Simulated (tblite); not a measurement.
**C3H4AlN (SMILES C=C=C=[N][AlH2]) at GFN1-xTB**

Wanted: the polarisability of C3H4AlN. The job is set up through a Python script.

The results are computed with tblite 0.8.0.

13 further runs of the same task are left out: 13 set aside as unsound or not needed.

**1. Starting point**

C3H4AlN has 9 atoms, charge 0, and is taken as a singlet. SMILES: `C=C=C=[N][AlH2]`. Geometry: a GFN2-xTB relaxation, a rough one for these elements and not checked as a minimum.

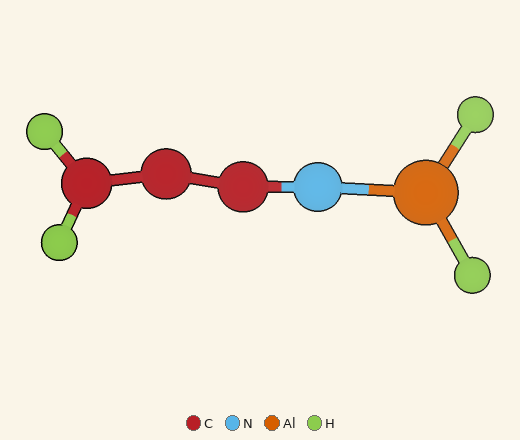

The structure, seen from a chosen angle (carbon red, nitrogen blue, aluminium orange, hydrogen green).

**2. The polarisability at GFN1-xTB**

start.xyz

```xyz
9

C      1.018600     2.030200    -1.544850
C      0.597460     1.155950    -0.660130
C      0.063180     0.147180    -0.101790
N     -0.388060    -0.738980     0.607960
Al    -1.040720    -2.077680     1.565520
H      0.846640     1.913670    -2.609300
H      1.562520     2.914460    -1.244390
H     -1.774740    -3.251380     0.889550
H     -0.884900    -2.093430     3.097430
```

run.py

```python
import json
import numpy as np
from tblite.interface import Calculator
from tblite.library import ffi
from tblite.interface import symbols_to_numbers

symbols = list(map(str, np.loadtxt("start.xyz", skiprows=2, usecols=0, dtype=str, ndmin=1)))
numbers = np.array(symbols_to_numbers(symbols))
positions = np.loadtxt("start.xyz", skiprows=2, usecols=(1, 2, 3), ndmin=2) / 0.529177210903

def dipole(field):
    tb = Calculator("GFN1-xTB", numbers, positions, charge=0, uhf=0)
    tb.set("verbosity", 0)
    tb.set("accuracy", 0.01)
    tb.add("electric-field", ffi.new("double[3]", list(field)))
    return tb.singlepoint()

F = 0.001  # field step, atomic units
wfn = dipole([0.0, 0.0, 0.0])
alpha = np.array([(dipole(F * v).get('dipole') - dipole(-F * v).get('dipole')) / (2 * F) for v in np.eye(3)])
print(f"E = {wfn.get('energy'):.8f} Eh")
print("polarizability tensor (bohr^3)")
for row in alpha:
    print("".join(f"{v:12.4f}" for v in row))
w = np.linalg.eigvalsh((alpha + alpha.T) / 2)
print("principal values", np.round(w, 3), " isotropic %.3f" % w.mean())
out = {k: np.asarray(wfn.get(k)).tolist() for k in ("energy", "gradient", "charges", "dipole", "orbital-energies", "orbital-occupations")}
out.update(symbols=symbols, positions=(positions * 0.529177210903).tolist(), alpha=alpha.tolist())
json.dump(out, open("results.json", "w"))
```

The run is started by

```sh
$ python run.py
```

The log of the run:

```text
E = -12.87611414 Eh
polarizability tensor (bohr^3)
     42.0646     25.8583    -17.6004
     25.8579     79.2986    -35.4048
    -17.6005    -35.4048     58.8455
principal values [ 28.778  32.759 118.672]  isotropic 60.070
```

Wall time 0.39 s (1 thread of Intel Xeon at 2.50GHz (Skylake/Cascade Lake), shared host).

**3. Results**

At GFN1-xTB:

```
                  quantity         value
              total energy  -12.87611 Eh
             dipole moment        0.66 D
               HOMO energy      -9.80 eV
               LUMO energy      -8.28 eV
             HOMO–LUMO gap       1.52 eV
  largest force on an atom    1.210 eV/Å
mean static polarisability    60.1 bohr³
```

What this shows: The largest force is 1.21 eV/Å: the shape isn't a stationary point for this species at this level.
